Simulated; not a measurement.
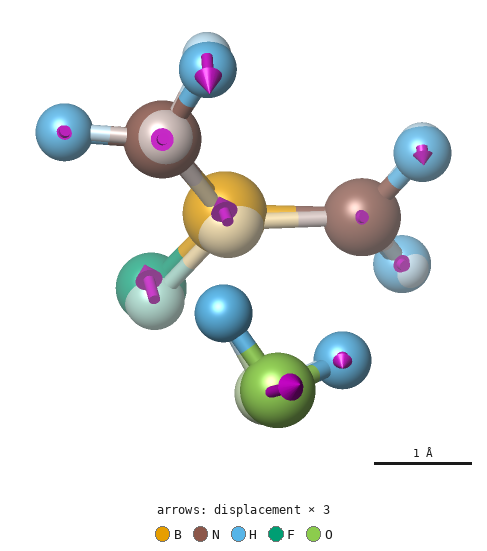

This is a relaxation of BN2H6OF. The starting structure is drawn faded, the final one solid; purple arrows show the displacements, 3 times their true length. The two geometries are superimposed by the best rigid fit.

A ball-and-stick model, seen from a free direction.

The run was meant to prepare an end point of a later path (reaction) calculation, from a guessed geometry; whether the relaxed structure still is that end point isn't judged here.

These are results of RKS revPBE-D4/def2-SVP, not measurements.

Input file:
```yaml
crystal:
  periodic: [false, false, false]
  atoms:
    - { symbol: B, position_ang: [-0.055531, -0.020363, 0.178653] }
    - { symbol: "N", position_ang: [-0.034929, -0.274235, 1.651611] }
    - { symbol: H, position_ang: [-0.767601, -0.829316, 2.092309] }
    - { symbol: H, position_ang: [0.871375, -0.390489, 2.105241] }
    - { symbol: F, position_ang: [1.107753, 0.263538, -0.452304] }
    - { symbol: "N", position_ang: [-1.258611, -0.136871, -0.584162] }
    - { symbol: H, position_ang: [-2.11453, -0.552292, -0.221302] }
    - { symbol: H, position_ang: [-1.233921, -0.076837, -1.601629] }
    - { symbol: O, position_ang: [-0.673467, 2.475284, 0.696145] }
    - { symbol: H, position_ang: [-1.317419, 1.947514, 0.183379] }
    - { symbol: H, position_ang: [-0.583218, 1.911068, 1.50586] }
basis:
  gaussian: { orbitals: def2-SVP }
hamiltonian:
  xc: revpbe
  dispersion: d4
relax:
  f_tol: 0.03
  max_steps: 50
```

Command:
```bash
dft run input.yaml --threads 2 --pin off --max-ram 3072MiB --backend cpu --events-out ev --progress --plain --runs-dir out
```

### What happened in the run?

O9 moves most after the best rigid fit: 0.29 Å. Largest moves by element: O 0.29 Å, F 0.18 Å, H 0.17 Å, B 0.13 Å, N 0.09 Å. Near-neighbour distances that change, for instance: B1–N2 1.495 → 1.431 Å, O9–H11 0.991 → 0.978 Å, B1–F5 1.353 → 1.359 Å. Bond angles that change, for instance: B1–N2–H3 120.6° → 123.2°, B1–N2–H4 118.0° → 120.3°. The energy falls by 9.96 kJ/mol in 9 accepted moves (10 points after the start). The largest force component goes from 1.6 to 0.0044 eV/Å. The line search rejected the trial step at point 2 of the run, counted from 0.

Limits of the set-up: the start holds two separate molecules, 2.2 Å apart at their closest, whose relative position is a soft coordinate.

Timing: the revPBE-D4/def2-SVP relaxation behind this (11 atoms in its input) needed 11 s of wall time on 2 threads of Intel Xeon 6975P-C (Granite Rapids), with a peak memory of 0.16 GiB. The host was shared, and the program was a development build.
